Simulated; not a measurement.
The calculation's input:

```
crystal:
  periodic: [false, false, false]
  atoms:
    - {symbol: S, position_ang: [1.512599, -0.810118, -0.264817]}
    - {symbol: S, position_ang: [-0.253111, 0.002842, 0.198954]}
    - {symbol: H, position_ang: [0.151813, 1.307746, 0.183983]}
basis:
  gaussian: {orbitals: def2-TZVPD}
total_charge: 1
magnetization: {spin_polarized: true, initial_magnetization: 2}
hamiltonian: {xc: pbe0}
output: {forces: true, orbitals: {seedname: orbitals}}
```

Run with:

```sh
dft run input.yaml --threads 1 --pin off --max-ram 2610MiB --events-out events.jsonl --progress --plain --runs-dir runs
```

Geometry: B3LYP/6-31G*.

Method: isolated molecule in a Gaussian basis; Kohn-Sham density functional theory, functional PBE0.

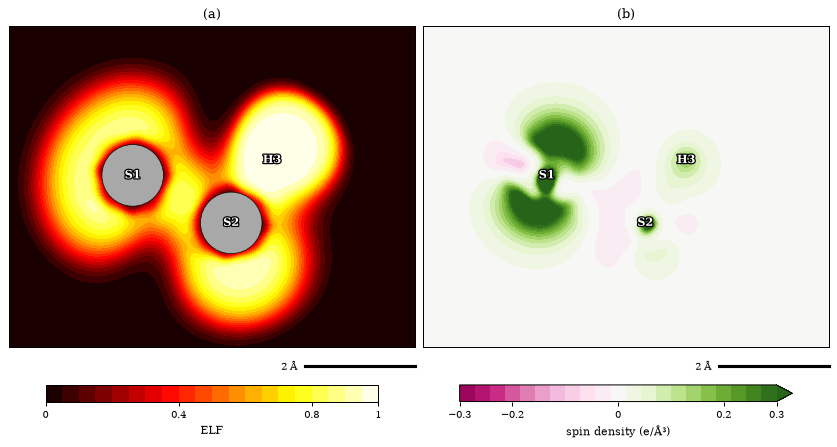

HS2 (charge +1, triplet). (a) ELF; (b) spin density (α minus β) on the molecular plane. Grey discs cover the atomic cores in the ELF map.

**What do the fields say about this system?**

The plane passes through S and H nuclei. S–S (2.00 Å): the ELF peaks at about 0.85 between the atoms (a covalent bond). S–H (1.37 Å): the ELF climbs to about 1 towards the hydrogen, as it does in any bond to H; a covalent bond by its length. The ELF also peaks beside S2 and S1, away from the bonds: non-bonding electrons, paired or unpaired. The unpaired spin (2 electrons) lies mostly on S1 (about 1.4) and S2 (about 0.5), in electrons by Hirshfeld's partition.

Run time: the run behind this (3 atoms in its input) needed 3.6 s of wall time on one thread of Arm Neoverse V1. The host was shared, so the time is rough. The program was a development build.
